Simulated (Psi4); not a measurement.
**GeH2Cl2 (SMILES [Cl][GeH2][Cl]): a chain of runs**

Wanted: a series of 15 runs (r2SCAN-D4/def2-SVP, U-r2SCAN-D4/def2-SVP) of Cl2GeH2 and its partners. 

Program for the calculation: Psi4 1.11.

### Step 1. The system as given

GeH2Cl2 has 5 atoms, charge 0, and is taken as a singlet. SMILES: `[Cl][GeH2][Cl]`. Geometry: relaxed at PBE0-D4/def2-TZVP.

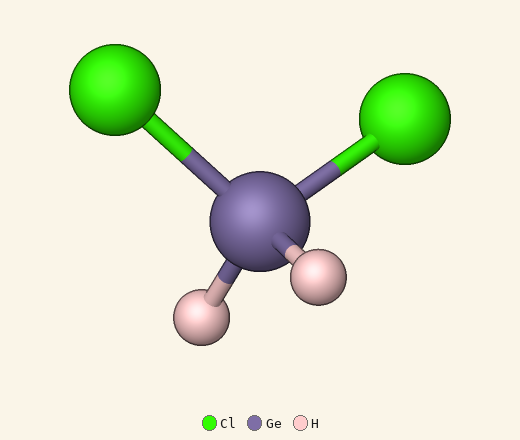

The structure, seen from a chosen angle (chlorine green, germanium purple, hydrogen pink).

### Step 2. A single-point energy at r2SCAN-D4/def2-SVP (density fitting) (run 1)

File cl2geh2.dat:

```
memory 1600 MB

molecule molecule1 {
  0 1
  Cl    -1.771500    -0.157700     0.977200
  Ge     0.027400     0.080300    -0.156400
  Cl     1.579400    -1.030200     0.811000
  H     -0.198900    -0.525000    -1.541400
  H      0.413600     1.558900    -0.131900
  units angstrom
  symmetry c1
}

set globals {
  basis def2-SVP
}

E = energy("r2scan-d4")
```

Launch:

```
$ psi4 -n 1 cl2geh2.dat cl2geh2.out
```

cl2geh2.out, cut to the lines that bear on the results:

```text
[...]
  Running in c1 symmetry.
[...]
  Nuclear repulsion =  347.600220461253969
[...]
  Multiplicity = 1
[...]
  Nalpha       = 34
  Nbeta        = 34
[...]
    Number of basis functions: 78
[...]
   @DF-RKS iter   1: -2996.63551853172658   -1.67557e+00   3.13386e-02 DIIS/ADIIS
[...]
   @DF-RKS iter   9: -2998.07127965268000   -3.91719e-09   3.76151e-07 DIIS
[...]
    Orbital Energies [Eh]
    ---------------------
    Doubly Occupied:
       1A   -398.168517     2A   -101.171711     3A   -101.171640
       4A    -49.636594     5A    -44.139504     6A    -44.138886
       7A    -44.137735     8A     -9.371762     9A     -9.371736
      10A     -7.120730    11A     -7.120728    12A     -7.113261
      13A     -7.113256    14A     -7.112877    15A     -7.112864
      16A     -6.223887    17A     -4.380031    18A     -4.377431
      19A     -4.373108    20A     -1.192028    21A     -1.190520
      22A     -1.186040    23A     -1.185535    24A     -1.184534
      25A     -0.799455    26A     -0.774463    27A     -0.537933
      28A     -0.381654    29A     -0.379507    30A     -0.377232
      31A     -0.307718    32A     -0.302890    33A     -0.295490
      34A     -0.289042
[...]
  @DF-RKS Final Energy: -2998.07127965268000
   => Energetics <=
    Nuclear Repulsion Energy =            347.6002204612539686
    One-Electron Energy =               -4858.7753081890614339
    Two-Electron Energy =                1649.3961378343133219
    DFT Exchange-Correlation Energy =    -136.2913641149414161
    Empirical Dispersion Energy =          -0.0009656442448853
    VV10 Nonlocal Energy =                  0.0000000000000000
    Total Energy =                      -2998.0712796526800048
[...]
 Multipole Moments:
 ------------------------------------------------------------------------------------
     Multipole            Electronic (a.u.)      Nuclear  (a.u.)        Total (a.u.)
 ------------------------------------------------------------------------------------
 L = 1.  Multiply by 2.5417464519 to convert [e a0] to [Debye]
 Dipole X            :          0.2415317           -0.1659863            0.0755454
 Dipole Y            :          1.3192815           -0.9066017            0.4126798
 Dipole Z            :         -2.0556534            1.4126359           -0.6430175
 Magnitude           :                                                    0.7677781
[...]
```

It took 14 s on 1 thread of AMD EPYC 7R43 (Zen 3), shared host; peak memory 0.71 GiB.

### Step 3. The distorted shape: a single-point energy at r2SCAN-D4/def2-SVP (density fitting) (run 2)

File run.py:

```python
import psi4

psi4.set_memory('1600 MB')
psi4.set_num_threads(1)
psi4.core.set_output_file('output.dat', False)

mol = psi4.geometry("""
Cl    -1.805443    -0.248491     0.769460
Ge    -0.006543    -0.010491    -0.364140
Cl     1.545457    -1.120991     0.603260
H     -0.198900    -0.525000    -1.541400
H      0.379657     1.468109    -0.339640
units angstrom
symmetry c1
""")

E = psi4.energy("r2scan-d4/def2-SVP", molecule=mol)
print(f'r2scan-d4/def2-SVP energy: {E:.10f} Eh')
```

Launch:

```
$ python run.py
```

output.dat, cut to the lines that bear on the results:

```text
[...]
  Running in c1 symmetry.
[...]
  Nuclear repulsion =  349.920153057863502
[...]
  Multiplicity = 1
[...]
  Nalpha       = 34
  Nbeta        = 34
[...]
    Number of basis functions: 78
[...]
   @DF-RKS iter   1: -2996.61485603108122   -1.53978e+00   3.13111e-02 DIIS/ADIIS
[...]
   @DF-RKS iter   9: -2998.04713066772138   -5.48744e-09   3.33046e-07 DIIS
[...]
    Orbital Energies [Eh]
    ---------------------
    Doubly Occupied:
       1A   -398.165430     2A   -101.169412     3A   -101.169339
       4A    -49.635722     5A    -44.138597     6A    -44.137866
       7A    -44.136418     8A     -9.369499     9A     -9.369472
      10A     -7.118415    11A     -7.118414    12A     -7.111044
      13A     -7.111038    14A     -7.110605    15A     -7.110592
      16A     -6.224057    17A     -4.380021    18A     -4.377720
      19A     -4.373601    20A     -1.193295    21A     -1.192304
      22A     -1.188456    23A     -1.186127    24A     -1.185624
      25A     -0.798607    26A     -0.772613    27A     -0.554319
      28A     -0.394771    29A     -0.378052    30A     -0.376656
      31A     -0.306809    32A     -0.301193    33A     -0.293806
      34A     -0.288939
[...]
  @DF-RKS Final Energy: -2998.04713066772138
   => Energetics <=
    Nuclear Repulsion Energy =            349.9201530578635015
    One-Electron Energy =               -4863.3321777584660595
    Two-Electron Energy =                1651.7160347367475879
    DFT Exchange-Correlation Energy =    -136.3501717588068800
    Empirical Dispersion Energy =          -0.0009689450597374
    VV10 Nonlocal Energy =                  0.0000000000000000
    Total Energy =                      -2998.0471306677213761
[...]
 Multipole Moments:
 ------------------------------------------------------------------------------------
     Multipole            Electronic (a.u.)      Nuclear  (a.u.)        Total (a.u.)
 ------------------------------------------------------------------------------------
 L = 1.  Multiply by 2.5417464519 to convert [e a0] to [Debye]
 Dipole X            :          0.1941267           -0.1319778            0.0621489
 Dipole Y            :          1.1951239           -0.8156355            0.3794884
 Dipole Z            :         -2.3596559            1.6207768           -0.7388791
 Magnitude           :                                                    0.8329564
[...]
```

Standard output:

```text
r2scan-d4/def2-SVP energy: -2998.0471306677 Eh
```

Run time: 14 s. Hardware: 1 thread of AMD EPYC 7R43 (Zen 3), shared host; peak memory 0.71 GiB.

### Step 4. The distorted shape: a single-point energy at r2SCAN-D4/def2-SVP (density fitting) (run 3)

File calc.in:

```
memory 1.6 GB

molecule mol {
  0 1
  Cl
  Ge 1 r2
  Cl 2 r3 1 a3
  H 2 r4 1 a4 3 d4
  H 2 r5 4 a5 1 d5

  r2 = 2.139564
  r3 = 2.139574
  a3 = 108.21523
  r4 = 1.7576
  a4 = 108.1549
  d4 = 116.94377
  r5 = 1.528401
  a5 = 115.79079
  d5 = -121.50831
  symmetry c1
}

set basis def2-SVP

result = energy('r2scan-d4')
print_variables()
```

Launch:

```
$ psi4 -i calc.in -o calc.out -n 1
```

calc.out, cut to the lines that bear on the results:

```text
[...]
  Running in c1 symmetry.
[...]
  Nuclear repulsion =  345.813562782001100
[...]
  Multiplicity = 1
[...]
  Nalpha       = 34
  Nbeta        = 34
[...]
    Number of basis functions: 78
[...]
   @DF-RKS iter   1: -2996.60140524739927   -1.73345e+00   3.13563e-02 DIIS/ADIIS
[...]
   @DF-RKS iter   9: -2998.05897394030626   -1.66201e-08   4.36818e-07 DIIS
[...]
    Orbital Energies [Eh]
    ---------------------
    Doubly Occupied:
       1A   -398.173735     2A   -101.174861     3A   -101.174792
       4A    -49.641006     5A    -44.143798     6A    -44.143395
       7A    -44.142350     8A     -9.374873     9A     -9.374848
      10A     -7.123888    11A     -7.123887    12A     -7.116321
      13A     -7.116315    14A     -7.116007    15A     -7.115995
      16A     -6.228010    17A     -4.383805    18A     -4.381500
      19A     -4.377543    20A     -1.195666    21A     -1.193886
      22A     -1.189380    23A     -1.189318    24A     -1.188092
      25A     -0.801654    26A     -0.777120    27A     -0.530395
      28A     -0.381920    29A     -0.381452    30A     -0.364462
      31A     -0.308988    32A     -0.305289    33A     -0.297849
      34A     -0.287331
[...]
  @DF-RKS Final Energy: -2998.05897394030626
   => Energetics <=
    Nuclear Repulsion Energy =            345.8135627820010995
    One-Electron Energy =               -4855.0495807024817623
    Two-Electron Energy =                1647.4213416171110111
    DFT Exchange-Correlation Energy =    -136.2433089206294028
    Empirical Dispersion Energy =          -0.0009887163071336
    VV10 Nonlocal Energy =                  0.0000000000000000
    Total Energy =                      -2998.0589739403062595
[...]
 Multipole Moments:
 ------------------------------------------------------------------------------------
     Multipole            Electronic (a.u.)      Nuclear  (a.u.)        Total (a.u.)
 ------------------------------------------------------------------------------------
 L = 1.  Multiply by 2.5417464519 to convert [e a0] to [Debye]
 Dipole X            :         -0.2961511            0.1945041           -0.1016471
 Dipole Y            :          1.8239414           -1.2675458            0.5563956
 Dipole Z            :          1.3199216           -0.9172871            0.4026345
 Magnitude           :                                                    0.6942785
[...]
```

Wall time 14 s (1 thread of AMD EPYC 7R43 (Zen 3), shared host); peak memory 0.7 GiB.

Runs 4 to 14 aren't shown in full; the table further down has their settings and results.

(Part 1 of 2 ends here.)
